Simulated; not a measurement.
The input:

```
crystal:
  lattice:
    - [3.1359844895, 0.0, 0.0]
    - [0.0, 5.7915538927, 0.0]
    - [0.0, 0.0, 6.5772795102]
  atoms:
    - { symbol: La, position: [0.5, 0.0, 0.0] }
    - { symbol: Nb, position: [0.5, 0.815815412, 0.5] }
    - { symbol: Nb, position: [0.5, 0.184184588, 0.5] }
    - { symbol: O, position: [0.5, 0.5, 0.5] }
    - { symbol: O, position: [0.0, 0.5, 0.0] }
basis:
  ecutwfc: 420
kpoints:
  mp_grid: { grid: [12, 8, 6] }
  band_path:
    path:
      - [[0.0, 0.0, 0.0], [0.5, 0.0, 0.0], [0.5, 0.5, 0.0], [0.0, 0.5, 0.0], [0.0, 0.0, 0.0], [0.0, 0.0, 0.5], [0.5, 0.0, 0.5], [0.5, 0.5, 0.5], [0.0, 0.5, 0.5], [0.0, 0.0, 0.5]]
      - [[0.5, 0.0, 0.0], [0.5, 0.0, 0.5]]
      - [[0.0, 0.5, 0.0], [0.0, 0.5, 0.5]]
      - [[0.5, 0.5, 0.0], [0.5, 0.5, 0.5]]
    npoints: 14
hamiltonian:
  xc: pbe
scf:
  occupations: { method: gaussian, width: 0.1 }
  n_extra_bands: 12
output:
  forces: true
  stress: true
  eigenvalues: true
  populations: true
  dos: { projected: true, de: 0.02, nscf_kmesh: { grid: [15, 10, 8] } }
  bader: true
  write_density: true
  write_potential: true
  elf: true
  volumetric_format: npy
```

Run as:
```bash
dft run input.yaml --threads 1 --pin off --max-ram 2560MiB --backend cpu --events-out ev --progress --plain --runs-dir out
```

What will the band structure and density of states look like? The path is Γ–X–S–Y–Γ–Z–U–R–T–Z|X–U|Y–T|S–R.

A metal: 3 bands cross the Fermi level along this path. At Γ the nearest levels lie 0.57 eV below and 0.12 eV above the Fermi level. The density of states at the Fermi level isn't well fixed here: it changes fast, and within 0.3 eV it runs from 2.5 to 7.3 per eV and cell. By projected weight, the states within 0.3 eV of the Fermi level are Nb 4d (45 %), O 2p (30 %) and La 5d (15 %).

The structure is an invented one, so it need not be a known or stable phase. The electron count is odd and the run has no spin polarisation, so a magnetic state may lie lower.

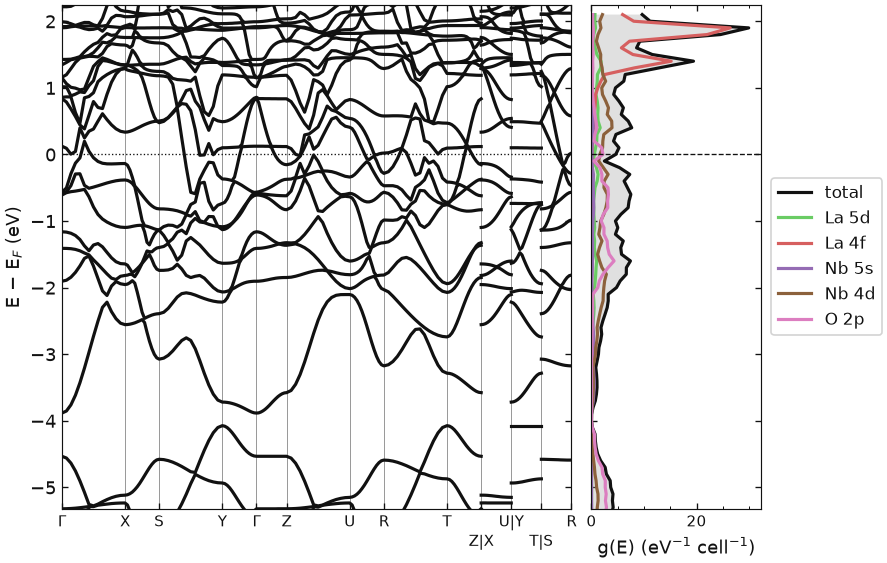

Band structure and density of states. Energies are counted from the Fermi level. The partial curves are projected on Löwdin-orthogonalised atomic shells.

Timing: the PBE single point behind this (5 atoms in its input) took 4.3 min (wall time) on one thread of Intel Xeon at 2.5 GHz (Skylake/Cascade Lake), with a peak memory of 0.94 GiB. The host was shared, so the time is rough. The program was a development build.
